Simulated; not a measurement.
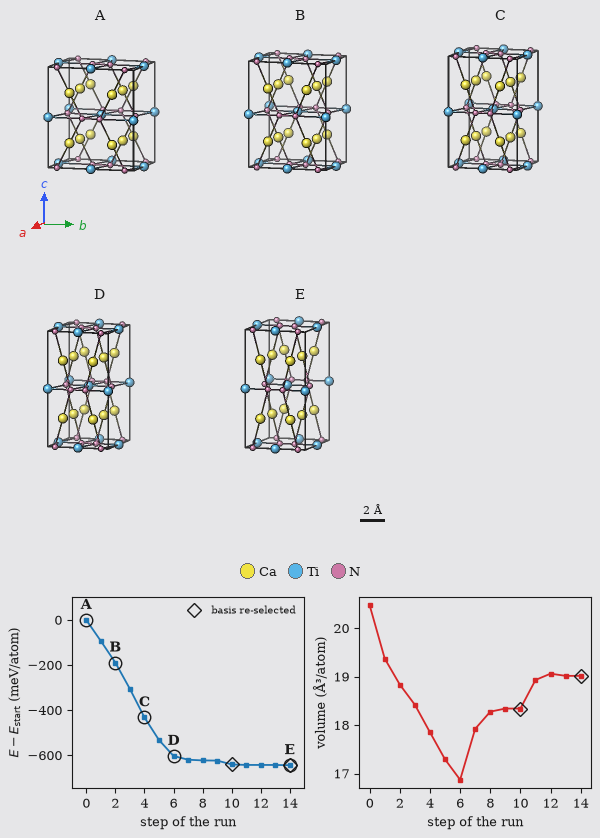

Frames of a relaxation of crystalline Ca2TiN2 (a generated structure, set up in Fmmm) (coarse preliminary run), marked on the history of the run. Style: ball-and-stick. Shown: the conventional cell (4 times the calculation's cell), slightly off an axis. Lengths and directions refer to the drawn axes.

Computed with DFT PBE, scalar-relativistic, plane waves, PAW. Settings: plane-wave cutoff 420 eV; k-point mesh 4 × 4 × 4; occupations gaussian; smearing width 0.1 eV; collinear spin; cell and atoms relaxed; force threshold 0.04 eV/Å; at most 70 steps.

### Describe the path.

After 12 accepted moves (14 points after the start) the energy has fallen by 644 meV per atom. Largest force component: 2.8 eV/Å at the start, 0.00042 eV/Å at the end. The pressure goes from −3.55 to 0.07 GPa. The SCF was repeated twice at an unchanged geometry on a basis and grid sized afresh for the cell, which shifted the energy by 17.1 meV per atom at most. The largest moves relative to the cell, 0.11 Å, are those of N atoms. Ti and Ca stay in place. Cell: a 6.081 → 6.863 Å (+12.9 %), b 7.711 → 5.406 Å (−29.9 %), c 8.732 → 10.250 Å (+17.4 %). Volume −7.1 %. Near-neighbour distances that change, for instance: Ca–Ca 3.855 → 2.703 Å, N–Ti 3.060 → 2.035 Å, Ca–Ca 3.040 → 3.432 Å, N–Ti 3.143 → 3.496 Å. Bond angles that change, for instance: Ca–N–Ca 125.2° → 150.1°, Ca–N–N 117.4° → 104.9°. The space group stays Fmmm (No. 69). The program noted that the starting moments weren't kept. The run may lie on a higher electronic state than the lowest, so the end point isn't shown to be the ground-state structure. Cost: 4 min on 1 thread of AMD EPYC (Zen 3), on a shared host, peak memory 0.47 GiB. From step 0 to 2: volume −8.0 %, energy −189 meV per atom. From step 2 to 4: N atoms move most (0.02 Å), volume −5.2 %, energy −243 meV per atom. From step 4 to 6: N atoms move most (0.07 Å), volume −5.5 %, energy −171 meV per atom. From step 6 to 14: N atoms move most (0.02 Å), volume +12.7 %, energy −41.1 meV per atom.

```csv
step,"E − E(0), meV/atom","largest force component, eV/Å","pressure, GPa","volume, Å³/atom",note
0,0.00,2.7777,-3.55,20.471,
1,-93.13,2.6774,-2.79,19.372,
2,-188.96,2.2994,-2.40,18.836,
3,-305.55,1.6760,-2.59,18.419,
4,-431.88,0.1198,-0.95,17.852,
5,-532.19,1.4632,1.12,17.292,
6,-602.72,0.7870,3.10,16.872,
7,-619.31,0.1370,0.04,17.924,
8,-622.46,0.1548,0.34,18.278,
9,-623.24,0.0186,-0.11,18.343,
10,-640.31,0.0334,0.91,18.343,"same geometry, new basis"
11,-642.51,0.0792,0.21,18.932,
12,-642.52,0.1027,-0.08,19.063,
13,-642.65,0.0002,-0.02,19.018,
14,-643.80,0.0004,0.07,19.018,"same geometry, new basis"
```
